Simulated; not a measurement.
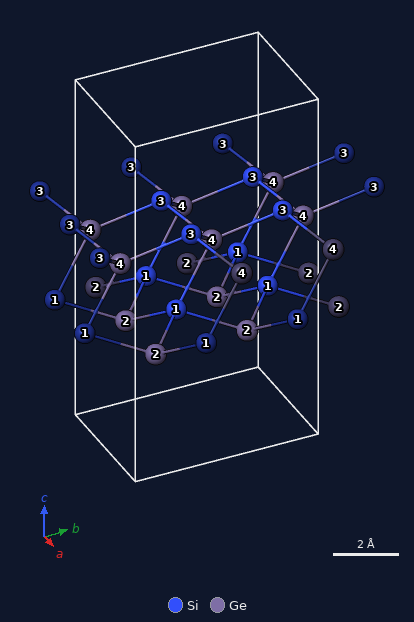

The input geometry (ball-and-stick view of the 2 × 2 repeat of the cell, with the vacuum cut short, seen slightly off an axis; neighbours outside the cell are drawn fainter; atoms are numbered from 1 in the order of the input). An atom can appear more than once, as a periodic image.

**Geometry relaxation of GeSi (part 1 of 2)**

- system: GeSi (slab, 4 atoms in the cell)
- method: DFT PBE+D3(BJ), scalar-relativistic, plane waves, PAW, no spin polarisation

The input holds or restrains some coordinates. Forces given for the steps count only the free coordinates. Figures and captions count atoms from 1; the log counts them from 0 in places.

The program's output
```
Engine: dft, aarch64-unknown-linux-gnu
Pseudopotentials: kind: paw
Pseudopotential: Si, paw, valence charge 4, recommended cutoff 420 eV (normal), Si.paw
Pseudopotential: Ge, paw, valence charge 14, recommended cutoff 420 eV (normal), Ge.paw
Functional definition: PBE
  parameter kappa = 0.804
  parameter beta = 0.06672455060314922
  exchange = pbe_x(kappa = kappa, mu = beta*pi^2/3)
  correlation = pbe_c(beta = beta)
Crystal: 4 atoms, lattice volume = 248.611 Å³
Basis set: ecut = 420 eV, 4935 PW (Γ), exchange–correlation on 54×54×250 points (8 copies of the dense FFT grid, shifted against one another)
Bands: 22, of which v1, the nominal top of the filled ones, is band 18 counted from 1 (17 counted from 0)
Symmetry: 2 space group operations
Space group: Cm (ITA 8), of the structure as read, at distance tolerance 6.3e-5 Å
k-points: 25 of 81 (time reversal used)
Non-local potential: Si, projectors of the file, l = 0: 2, l = 1: 2, l = 2: 2
Non-local potential: Ge, projectors of the file, l = 0: 2, l = 1: 2, l = 2: 3, l = 3: 1
PAW form: soft (Blöchl's): semilocal exchange-correlation on the pseudo side does not see the compensation charge
PAW one-centre angular grid: Si, 110 points (default); XC on 64 Gauss nodes
PAW one-centre angular grid: Ge, 590 points (default); XC on 64 Gauss nodes
Initial density: superposition of atomic densities (neutral atoms: chi_scale 0, normalization atom), corrected by the library's trained network
Initial wavefunctions: pseudopotential atomic-orbital guess
Functional: x = pbe(κ = 0.804, μ = 0.2195149727645171), c = pbe(β = 0.06672455060314922)
SCF iter   1: F=—  HF=-9860.537070 eV  |F-HF|=—  |Δ(HF+E_count)|=         —  Δρ=1.88e-3  dr2=1.79e-2  ethr=1.77e-3  p=-0.024 e·Å  D=-1.72e-2 V/Å  ΔV_dip=0.32 eV  dr2_dipole=2.60e-3  V_vac-E_F(+/−)=4.67/4.35 eV  ⟨swp⟩=7.2  Hψ=2900  notcnv=0
efield: sawtooth ramp at fractional position 0.8223 (placed from the atoms, in the widest stretch of the axis that holds none; the zero of the levels goes with the place), width 0.0400; the density the first Hamiltonian is built on has a dipole p = -0.024 e·Å; the dipole correction subtracts the counter field D = -1.72e-2 V/Å, which shifts the + side's vacuum level by +0.32 eV against the − side's; the planar-averaged density in the ramp window peaks in size at 2.2e-5 e/Å³
preconditioner: auto → Resta (q_TF=auto, 1.977 Å⁻¹)  ε∞=2.7  [insulator: Δε(μ)=0.375 eV  Ē_g=7.314 eV  σ=0.100 eV  W_gap=0.99  n_scr=40 (ndim 8)  ℏωp=9.4 eV  f_vac=0.596  D(μ)=0.02/eV (n_scr^D=0)  ε∞_Penn≈2.7  vacuum switching on, ρ_ref=3.9e-3 e/Å³]
SCF iter   2: F=—  HF=-9860.537684 eV  |F-HF|=—  |Δ(HF+E_count)|=   6.14e-4  Δρ=1.43e-3  dr2=4.10e-2  ethr=4.97e-5  p=-0.009 e·Å  D=-6.56e-3 V/Å  ΔV_dip=0.12 eV  dr2_dipole=1.70e-2  V_vac-E_F(+/−)=4.62/4.50 eV  ⟨swp⟩=2.8  Hψ=1200  notcnv=0
SCF iter   3: F=—  HF=-9860.536706 eV  |F-HF|=—  |Δ(HF+E_count)|=   9.78e-4  Δρ=1.05e-3  dr2=3.04e-2  ethr=4.97e-5  p=-0.031 e·Å  D=-2.25e-2 V/Å  ΔV_dip=0.42 eV  dr2_dipole=1.28e-2  V_vac-E_F(+/−)=4.73/4.31 eV  ⟨swp⟩=2.0  Hψ=646  notcnv=0
SCF iter   4: F=—  HF=-9860.534676 eV  |F-HF|=—  |Δ(HF+E_count)|=   2.03e-3  Δρ=4.58e-4  dr2=3.70e-3  ethr=4.97e-5  p=-0.025 e·Å  D=-1.79e-2 V/Å  ΔV_dip=0.33 eV  dr2_dipole=1.46e-3  V_vac-E_F(+/−)=4.71/4.37 eV  ⟨swp⟩=1.1  Hψ=552  notcnv=0
SCF iter   5: F=—  HF=-9860.534456 eV  |F-HF|=—  |Δ(HF+E_count)|=   2.20e-4  Δρ=1.52e-4  dr2=1.37e-4  ethr=1.03e-5  p=-0.022 e·Å  D=-1.61e-2 V/Å  ΔV_dip=0.30 eV  dr2_dipole=4.17e-5  V_vac-E_F(+/−)=4.70/4.40 eV  ⟨swp⟩=1.5  Hψ=562  notcnv=0
SCF iter   6: F=—  HF=-9860.534448 eV  |F-HF|=—  |Δ(HF+E_count)|=   8.02e-6  Δρ=4.86e-5  dr2=1.40e-5  ethr=3.80e-7  p=-0.022 e·Å  D=-1.59e-2 V/Å  ΔV_dip=0.30 eV  dr2_dipole=3.90e-6  V_vac-E_F(+/−)=4.70/4.40 eV  ⟨swp⟩=2.0  Hψ=1000  notcnv=0
SCF iter   7: F=—  HF=-9860.534447 eV  |F-HF|=—  |Δ(HF+E_count)|=   4.32e-7  Δρ=2.02e-5  dr2=1.94e-6  ethr=3.88e-8  p=-0.022 e·Å  D=-1.57e-2 V/Å  ΔV_dip=0.29 eV  dr2_dipole=2.88e-7  V_vac-E_F(+/−)=4.70/4.40 eV  ⟨swp⟩=2.0  Hψ=877  notcnv=0
SCF iter   8: F=-9860.534447 eV  HF=-9860.534447 eV  |F-HF|=1.24e-7  |Δ(HF+E_count)|=   3.40e-7  Δρ=8.13e-6  dr2=1.54e-7  ethr=6.25e-10  p=-0.021 e·Å  D=-1.56e-2 V/Å  ΔV_dip=0.29 eV  dr2_dipole=1.40e-8  V_vac-E_F(+/−)=4.70/4.41 eV  ⟨swp⟩=10.5  Hψ=4783  notcnv=0
SCF 1 converged in 8 iterations: F = -9860.534447 eV  dr2 = 1.54e-7
  greatest PAW one-centre occupation: 0.998 electrons in one spin orbital (limit 2), on the Ge atom at site 1 (counted from 0), in its partial waves of l = 2
relax step   1: F+E_penalty+E_count = -9860.53444694 eV  Δ(F+E_penalty+E_count) = +0.000e0 eV  max|allowed force component| = 4.198e-1 eV/Å  Δτ_max = 0.0000 Å  (8 SCF iters, dr2 threshold 2.25e-7 eV, accepted)
Initial density: handed on by an earlier stage of this run
Initial wavefunctions: those handed on with the density
iter 1 solved again at ethr=3.52e-5 eV; its pass at ethr=3.10e-3 eV (dr2=1.27e-2 eV) is discarded
SCF iter   1: F=—  HF=-9860.548205 eV  |F-HF|=—  |Δ(HF+E_count)|=         —  Δρ=1.18e-3  dr2=1.30e-2  ethr=3.52e-5  p=-0.021 e·Å  D=-1.56e-2 V/Å  ΔV_dip=0.29 eV  dr2_dipole=3.18e-3  V_vac-E_F(+/−)=4.72/4.43 eV  ⟨swp⟩=2.0  Hψ=1909  notcnv=0
efield: sawtooth ramp at fractional position 0.8223 (handed on by an earlier solve), width 0.0400; the density the first Hamiltonian is built on has a dipole p = -0.021 e·Å; the dipole correction subtracts the counter field D = -1.56e-2 V/Å, which shifts the + side's vacuum level by +0.29 eV against the − side's; the planar-averaged density in the ramp window peaks in size at 1.1e-5 e/Å³
preconditioner: auto → Resta (q_TF=auto, 1.977 Å⁻¹)  ε∞=2.7  [insulator: Δε(μ)=0.425 eV  Ē_g=7.284 eV  σ=0.100 eV  W_gap=1.00  n_scr=40 (ndim 8)  ℏωp=9.4 eV  f_vac=0.593  D(μ)=0.01/eV (n_scr^D=0)  ε∞_Penn≈2.7  vacuum switching on, ρ_ref=3.8e-3 e/Å³]
SCF iter   2: F=—  HF=-9860.551284 eV  |F-HF|=—  |Δ(HF+E_count)|=   3.08e-3  Δρ=1.30e-3  dr2=5.65e-2  ethr=3.52e-5  p=-0.039 e·Å  D=-2.86e-2 V/Å  ΔV_dip=0.53 eV  dr2_dipole=2.53e-2  V_vac-E_F(+/−)=4.84/4.30 eV  ⟨swp⟩=2.0  Hψ=654  notcnv=0  recentre
SCF iter   3: F=—  HF=-9860.547245 eV  |F-HF|=—  |Δ(HF+E_count)|=   4.04e-3  Δρ=7.84e-4  dr2=4.42e-3  ethr=3.52e-5  p=-0.023 e·Å  D=-1.66e-2 V/Å  ΔV_dip=0.31 eV  dr2_dipole=1.14e-3  V_vac-E_F(+/−)=4.74/4.43 eV  ⟨swp⟩=2.0  Hψ=640  notcnv=0
SCF iter   4: F=—  HF=-9860.546840 eV  |F-HF|=—  |Δ(HF+E_count)|=   4.05e-4  Δρ=3.76e-4  dr2=2.55e-4  ethr=1.23e-5  p=-0.025 e·Å  D=-1.84e-2 V/Å  ΔV_dip=0.34 eV  dr2_dipole=1.50e-6  V_vac-E_F(+/−)=4.75/4.40 eV  ⟨swp⟩=1.2  Hψ=556  notcnv=0
SCF iter   5: F=-9860.546848 eV  HF=-9860.546850 eV  |F-HF|=2.05e-6  |Δ(HF+E_count)|=   9.50e-6  Δρ=4.91e-5  dr2=6.26e-6  ethr=3.06e-8  p=-0.024 e·Å  D=-1.78e-2 V/Å  ΔV_dip=0.33 eV  dr2_dipole=1.12e-7  V_vac-E_F(+/−)=4.73/4.40 eV  ⟨swp⟩=13.8  Hψ=5946  notcnv=0
SCF 2 converged in 5 iterations: F = -9860.546848 eV  dr2 = 6.26e-6
relax step   2: F+E_penalty+E_count = -9860.54684784 eV  Δ(F+E_penalty+E_count) = -1.240e-2 eV  max|allowed force component| = 1.770e-1 eV/Å  Δτ_max = 0.0467 Å  (5 SCF iters, dr2 threshold 1.10e-5 eV, accepted)
SCF iter   1: F=—  HF=-9860.550178 eV  |F-HF|=—  |Δ(HF+E_count)|=         —  Δρ=6.45e-4  dr2=2.19e-3  ethr=1.22e-4  p=-0.024 e·Å  D=-1.78e-2 V/Å  ΔV_dip=0.33 eV  dr2_dipole=2.48e-4  V_vac-E_F(+/−)=4.73/4.39 eV  ⟨swp⟩=2.5  Hψ=1273  notcnv=0
efield: sawtooth ramp at fractional position 0.8223 (handed on by an earlier solve), width 0.0400; the density the first Hamiltonian is built on has a dipole p = -0.024 e·Å; the dipole correction subtracts the counter field D = -1.78e-2 V/Å, which shifts the + side's vacuum level by +0.33 eV against the − side's; the planar-averaged density in the ramp window peaks in size at 1.1e-5 e/Å³
preconditioner: auto → Resta (q_TF=auto, 1.977 Å⁻¹)  ε∞=2.7  [insulator: Δε(μ)=0.428 eV  Ē_g=7.296 eV  σ=0.100 eV  W_gap=1.00  n_scr=40 (ndim 8)  ℏωp=9.4 eV  f_vac=0.593  D(μ)=0.01/eV (n_scr^D=0)  ε∞_Penn≈2.7  vacuum switching on, ρ_ref=3.9e-3 e/Å³]
SCF iter   2: F=—  HF=-9860.550323 eV  |F-HF|=—  |Δ(HF+E_count)|=   1.44e-4  Δρ=4.87e-4  dr2=5.03e-3  ethr=6.10e-6  p=-0.029 e·Å  D=-2.15e-2 V/Å  ΔV_dip=0.40 eV  dr2_dipole=2.13e-3  V_vac-E_F(+/−)=4.76/4.36 eV  ⟨swp⟩=2.0  Hψ=808  notcnv=0
SCF iter   3: F=—  HF=-9860.550135 eV  |F-HF|=—  |Δ(HF+E_count)|=   1.88e-4  Δρ=3.48e-4  dr2=2.63e-3  ethr=6.10e-6  p=-0.022 e·Å  D=-1.63e-2 V/Å  ΔV_dip=0.31 eV  dr2_dipole=1.12e-3  V_vac-E_F(+/−)=4.72/4.42 eV  ⟨swp⟩=1.9  Hψ=606  notcnv=0
SCF iter   4: F=—  HF=-9860.549963 eV  |F-HF|=—  |Δ(HF+E_count)|=   1.72e-4  Δρ=1.75e-4  dr2=3.98e-4  ethr=6.10e-6  p=-0.024 e·Å  D=-1.78e-2 V/Å  ΔV_dip=0.33 eV  dr2_dipole=1.52e-4  V_vac-E_F(+/−)=4.73/4.40 eV  ⟨swp⟩=1.0  Hψ=550  notcnv=0
SCF iter   5: F=—  HF=-9860.549899 eV  |F-HF|=—  |Δ(HF+E_count)|=   6.38e-5  Δρ=4.80e-5  dr2=2.69e-5  ethr=1.10e-6  p=-0.025 e·Å  D=-1.84e-2 V/Å  ΔV_dip=0.34 eV  dr2_dipole=1.02e-5  V_vac-E_F(+/−)=4.74/4.39 eV  ⟨swp⟩=1.0  Hψ=551  notcnv=0
SCF iter   6: F=-9860.549897 eV  HF=-9860.549897 eV  |F-HF|=1.67e-7  |Δ(HF+E_count)|=   1.49e-6  Δρ=9.64e-6  dr2=3.39e-7  ethr=5.44e-9  p=-0.026 e·Å  D=-1.86e-2 V/Å  ΔV_dip=0.35 eV  dr2_dipole=6.42e-8  V_vac-E_F(+/−)=4.74/4.39 eV  ⟨swp⟩=12.1  Hψ=5328  notcnv=0
SCF 3 converged in 6 iterations: F = -9860.549897 eV  dr2 = 3.39e-7
relax step   3: F+E_penalty+E_count = -9860.54989717 eV  Δ(F+E_penalty+E_count) = -3.049e-3 eV  max|allowed force component| = 4.654e-2 eV/Å  Δτ_max = 0.0317 Å  (6 SCF iters, dr2 threshold 1.96e-6 eV, accepted)
SCF iter   1: F=—  HF=-9860.550171 eV  |F-HF|=—  |Δ(HF+E_count)|=         —  Δρ=2.67e-4  dr2=1.76e-4  ethr=5.14e-6  p=-0.026 e·Å  D=-1.86e-2 V/Å  ΔV_dip=0.35 eV  dr2_dipole=1.88e-6  V_vac-E_F(+/−)=4.74/4.39 eV  ⟨swp⟩=2.0  Hψ=1250  notcnv=0
efield: sawtooth ramp at fractional position 0.8223 (handed on by an earlier solve), width 0.0400; the density the first Hamiltonian is built on has a dipole p = -0.026 e·Å; the dipole correction subtracts the counter field D = -1.86e-2 V/Å, which shifts the + side's vacuum level by +0.35 eV against the − side's; the planar-averaged density in the ramp window peaks in size at 1.2e-5 e/Å³
preconditioner: auto → Resta (q_TF=auto, 1.977 Å⁻¹)  ε∞=2.7  [insulator: Δε(μ)=0.412 eV  Ē_g=7.295 eV  σ=0.100 eV  W_gap=1.00  n_scr=40 (ndim 8)  ℏωp=9.4 eV  f_vac=0.593  D(μ)=0.01/eV (n_scr^D=0)  ε∞_Penn≈2.7  vacuum switching on, ρ_ref=3.9e-3 e/Å³]
SCF iter   2: F=—  HF=-9860.550147 eV  |F-HF|=—  |Δ(HF+E_count)|=   2.42e-5  Δρ=1.29e-4  dr2=3.26e-5  ethr=4.89e-7  p=-0.025 e·Å  D=-1.83e-2 V/Å  ΔV_dip=0.34 eV  dr2_dipole=3.69e-6  V_vac-E_F(+/−)=4.74/4.40 eV  ⟨swp⟩=2.0  Hψ=821  notcnv=0
SCF iter   3: F=—  HF=-9860.550109 eV  |F-HF|=—  |Δ(HF+E_count)|=   3.70e-5  Δρ=7.41e-5  dr2=8.15e-5  ethr=9.07e-8  p=-0.026 e·Å  D=-1.87e-2 V/Å  ΔV_dip=0.35 eV  dr2_dipole=3.60e-5  V_vac-E_F(+/−)=4.74/4.39 eV  ⟨swp⟩=2.4  Hψ=815  notcnv=0
SCF iter   4: F=—  HF=-9860.550107 eV  |F-HF|=—  |Δ(HF+E_count)|=   2.28e-6  Δρ=4.99e-5  dr2=4.75e-5  ethr=9.07e-8  p=-0.025 e·Å  D=-1.81e-2 V/Å  ΔV_dip=0.34 eV  dr2_dipole=1.91e-5  V_vac-E_F(+/−)=4.74/4.40 eV  ⟨swp⟩=1.9  Hψ=607  notcnv=0
SCF iter   5: F=—  HF=-9860.550104 eV  |F-HF|=—  |Δ(HF+E_count)|=   2.94e-6  Δρ=2.16e-5  dr2=7.79e-6  ethr=9.07e-8  p=-0.025 e·Å  D=-1.82e-2 V/Å  ΔV_dip=0.34 eV  dr2_dipole=3.06e-6  V_vac-E_F(+/−)=4.74/4.40 eV  ⟨swp⟩=1.0  Hψ=550  notcnv=0
SCF iter   6: F=—  HF=-9860.550104 eV  |F-HF|=—  |Δ(HF+E_count)|=   4.80e-7  Δρ=4.95e-6  dr2=3.46e-7  ethr=2.16e-8  p=-0.025 e·Å  D=-1.83e-2 V/Å  ΔV_dip=0.34 eV  dr2_dipole=1.26e-7  V_vac-E_F(+/−)=4.74/4.40 eV  ⟨swp⟩=1.0  Hψ=551  notcnv=0
SCF iter   7: F=-9860.550104 eV  HF=-9860.550104 eV  |F-HF|=7.69e-10  |Δ(HF+E_count)|=   9.24e-9  Δρ=9.48e-7  dr2=4.10e-9  ethr=4.16e-10  p=-0.025 e·Å  D=-1.83e-2 V/Å  ΔV_dip=0.34 eV  dr2_dipole=4.40e-10  V_vac-E_F(+/−)=4.74/4.40 eV  ⟨swp⟩=10.5  Hψ=4174  notcnv=0
SCF 4 converged in 7 iterations: F = -9860.550104 eV  dr2 = 4.10e-9
relax step   4: F+E_penalty+E_count = -9860.55010377 eV  Δ(F+E_penalty+E_count) = -2.066e-4 eV  max|allowed force component| = 6.402e-3 eV/Å  Δτ_max = 0.0095 Å  (7 SCF iters, dr2 threshold 1.50e-7 eV, accepted)
SCF iter   1: F=—  HF=-9860.550149 eV  |F-HF|=—  |Δ(HF+E_count)|=         —  Δρ=3.34e-5  dr2=1.28e-5  ethr=1.79e-7  p=-0.025 e·Å  D=-1.83e-2 V/Å  ΔV_dip=0.34 eV  dr2_dipole=4.65e-6  V_vac-E_F(+/−)=4.74/4.40 eV  ⟨swp⟩=2.0  Hψ=1152  notcnv=0
efield: sawtooth ramp at fractional position 0.8223 (handed on by an earlier solve), width 0.0400; the density the first Hamiltonian is built on has a dipole p = -0.025 e·Å; the dipole correction subtracts the counter field D = -1.83e-2 V/Å, which shifts the + side's vacuum level by +0.34 eV against the − side's; the planar-averaged density in the ramp window peaks in size at 1.2e-5 e/Å³
preconditioner: auto → Resta (q_TF=auto, 1.977 Å⁻¹)  ε∞=2.7  [insulator: Δε(μ)=0.411 eV  Ē_g=7.297 eV  σ=0.100 eV  W_gap=1.00  n_scr=40 (ndim 8)  ℏωp=9.4 eV  f_vac=0.593  D(μ)=0.01/eV (n_scr^D=0)  ε∞_Penn≈2.7  vacuum switching on, ρ_ref=3.9e-3 e/Å³]
SCF iter   2: F=—  HF=-9860.550127 eV  |F-HF|=—  |Δ(HF+E_count)|=   2.23e-5  Δρ=4.54e-5  dr2=6.78e-5  ethr=3.54e-8  p=-0.024 e·Å  D=-1.78e-2 V/Å  ΔV_dip=0.33 eV  dr2_dipole=3.04e-5  V_vac-E_F(+/−)=4.73/4.40 eV  ⟨swp⟩=1.6  Hψ=771  notcnv=0
SCF iter   3: F=—  HF=-9860.550123 eV  |F-HF|=—  |Δ(HF+E_count)|=   3.53e-6  Δρ=1.50e-5  dr2=1.59e-6  ethr=3.54e-8  p=-0.025 e·Å  D=-1.82e-2 V/Å  ΔV_dip=0.34 eV  dr2_dipole=4.93e-7  V_vac-E_F(+/−)=4.74/4.40 eV  ⟨swp⟩=1.9  Hψ=607  notcnv=0
SCF iter   4: F=—  HF=-9860.550107 eV  |F-HF|=—  |Δ(HF+E_count)|=   1.60e-5  Δρ=3.68e-6  dr2=7.47e-8  ethr=4.43e-9  p=-0.025 e·Å  D=-1.81e-2 V/Å  ΔV_dip=0.34 eV  dr2_dipole=1.43e-10  V_vac-E_F(+/−)=4.74/4.40 eV  ⟨swp⟩=1.8  Hψ=584  notcnv=0
SCF iter   5: F=-9860.550107 eV  HF=-9860.550107 eV  |F-HF|=3.80e-9  |Δ(HF+E_count)|=   1.06e-8  Δρ=1.00e-6  dr2=3.05e-9  ethr=2.50e-11  p=-0.025 e·Å  D=-1.81e-2 V/Å  ΔV_dip=0.34 eV  dr2_dipole=3.77e-13  V_vac-E_F(+/−)=4.74/4.40 eV  ⟨swp⟩=7.6  Hψ=4128  notcnv=0
SCF 5 converged in 5 iterations: F = -9860.550107 eV  dr2 = 3.05e-9
relax step   5: F+E_penalty+E_count = -9860.55010714 eV  Δ(F+E_penalty+E_count) = -3.364e-6 eV  max|allowed force component| = 3.856e-3 eV/Å  Δτ_max = 0.0017 Å  (5 SCF iters, accepted)
```

Run time: a run of the PBE+D3(BJ) relaxation behind this (4 atoms in its input) needed 27 s of wall time on one thread of AMD EPYC 9R45 (Zen 5), with a peak memory of 0.5 GiB. Command: `dft run input.yaml --threads 1 --pin off --max-ram 3072MiB --backend cpu --events-out ev --progress --plain --runs-dir out`. The host was shared with other jobs. The program was a development build.
